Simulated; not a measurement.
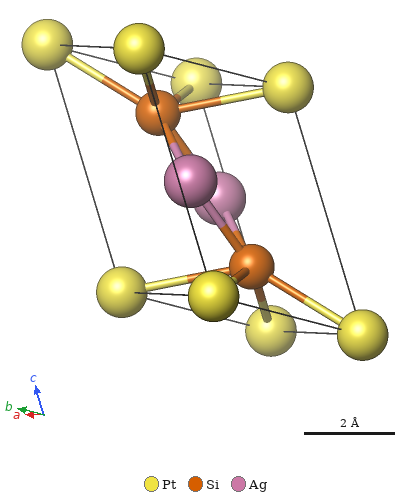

Starting frame of a dynamics run of a 5-atom cell of Si2Ag2Pt. Style: ball-and-stick. Shown: the simulation cell, from a free direction. Bonds to atoms that aren't drawn are left out.

All numbers below come from DFT, PAW plane waves, PBE.

The input:
```yaml
crystal:
  lattice:
    - [0.0, 3.968815, 1.9e-07]
    - [3.968815, 0.0, 1.9e-07]
    - [1.98440775, 1.98440775, -5.15211781]
  atoms:
    - { symbol: Pt, position: [0.0, 0.0, 0.0] }
    - { symbol: Si, position: [0.3963, 0.3963, 0.2074] }
    - { symbol: Si, position: [0.6037, 0.6037, 0.7926] }
    - { symbol: Ag, position: [0.75, 0.25, 0.5] }
    - { symbol: Ag, position: [0.25, 0.75, 0.5] }
kpoints:
  mp_grid: { grid: [4, 4, 3] }
magnetization:
  spin_polarized: false
scf:
  occupations: { method: gaussian, width: 0.1 }
hamiltonian:
  pseudopotentials: { kind: paw }
  xc: pbe
basis:
  ecutwfc: 420
md:
  timestep: 1.5
  n_steps: 60
  ensemble: nvt_langevin
  temperature: 300.0
  initial_velocities: maxwell_boltzmann
  seed: 612205
```

Run as
```bash
dft run input.yaml --threads 2 --pin off --max-ram 2560MiB --backend cpu --events-out ev --progress --plain --runs-dir out
```

Q: What does the trajectory do?

A: Over the second half the temperature averages 384 K (spread ±59 K). The potential energy still changes at the end, so equilibrium isn't shown. The potential energy in the second half lies on average 18.9 meV per atom below the first frame. In the second half of the run the atoms are, in the root-mean-square, this far from where they began (common drift taken out): Si 0.27 Å, Pt 0.17 Å, Ag 0.07 Å. The run lasts only 90 fs, too short to tell vibration from diffusion.

Along the run (each row but the first and the last is the mean over the interval that it begins):

| time (fs) | potential energy (meV/atom) | T (K) |
| --- | --- | --- |
| 0.0 | 0.0 | 240 |
| 9.0 | 0.1 | 188 |
| 18.0 | 0.4 | 158 |
| 27.0 | -1.9 | 224 |
| 36.0 | -4.8 | 275 |
| 45.0 | -8.2 | 329 |
| 54.0 | -12.5 | 354 |
| 63.0 | -17.9 | 449 |
| 72.0 | -23.3 | 449 |
| 81.0 | -30.1 | 342 |
| 90.0 | -34.3 | 362 |

The paths of the atoms, magnified 2 times:

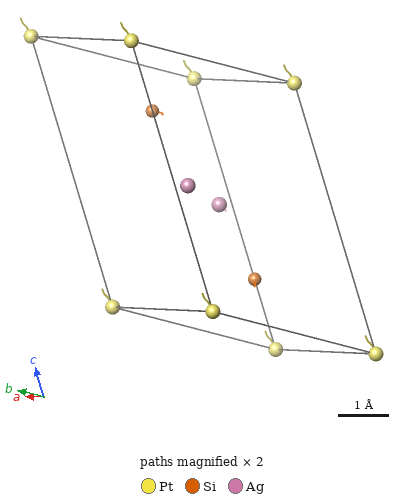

Limits of the set-up: the k-point mesh may be coarse for a cell with partly filled bands.

Time and hardware: the run behind this (5 atoms in its input) took 1.9 min of wall time on 2 threads of Arm Neoverse V2. The host was shared with other jobs. The program was a development build.
